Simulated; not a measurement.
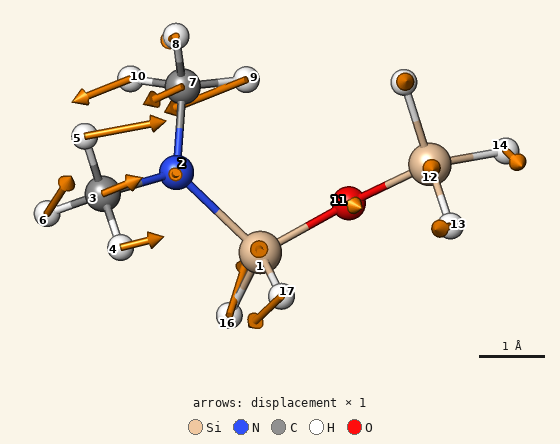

A relaxation of C2H11NOSi2. The starting structure is drawn; orange arrows show the displacements, at their true length. The two geometries are superimposed by the best rigid fit.

A ball-and-stick model, seen at a tilt.

The run prepares the start of a later molecular dynamics calculation, from a guessed geometry.

Theory: RKS PBE-D4/6-31G. Settings: no spin polarisation; force threshold 0.02 eV/Å; at most 40 steps.

Atoms of which element are displaced furthest, and by how much?

Answer. Hydrogen: up to 1.69 Å, against 0.81 Å for carbon.

What happened in the run?

Answer. The largest move after the best rigid fit is that of an H atom, 1.69 Å. Largest moves by element: H 1.69 Å, C 0.81 Å, Si 0.60 Å, O 0.39 Å, N 0.25 Å. Among the contacts that change: H–Si 1.460 → 1.520 Å, O–Si 1.680 → 1.733 Å, N–Si 1.820 → 1.771 Å, C–H 1.110 → 1.103 Å. Among the angles between lasting bonds that change: Si–O–Si 125.0° → 141.5°, N–Si–O 109.4° → 117.2°, H–Si–H 109.5° → 115.6°. Among other motions, groups turn about N–Si by about 70°, O–Si by about 35°, C–N by about 35°. Over 21 accepted moves (22 points after the start) the energy falls by 64.6 kJ/mol. Largest force component: 2.3 eV/Å at the start, 0.014 eV/Å at the end. The line search rejected the trial step at point 14 of the run, counted from 0. The forces were under the threshold at step 15 (counted from 0), but the run went on from there.

Limits of the set-up: the basis has no polarisation functions, which atoms past neon need.

Run time: the PBE-D4/6-31G relaxation behind this (17 atoms in its input) took 2.4 min of wall time on one thread of Arm Neoverse V2, with a peak memory of 0.15 GiB. Command: `dft run input.yaml --threads 1 --pin off --max-ram 2048MiB --backend cpu --events-out ev --progress --plain --runs-dir out`. The host was shared with other jobs. The program was a development build.
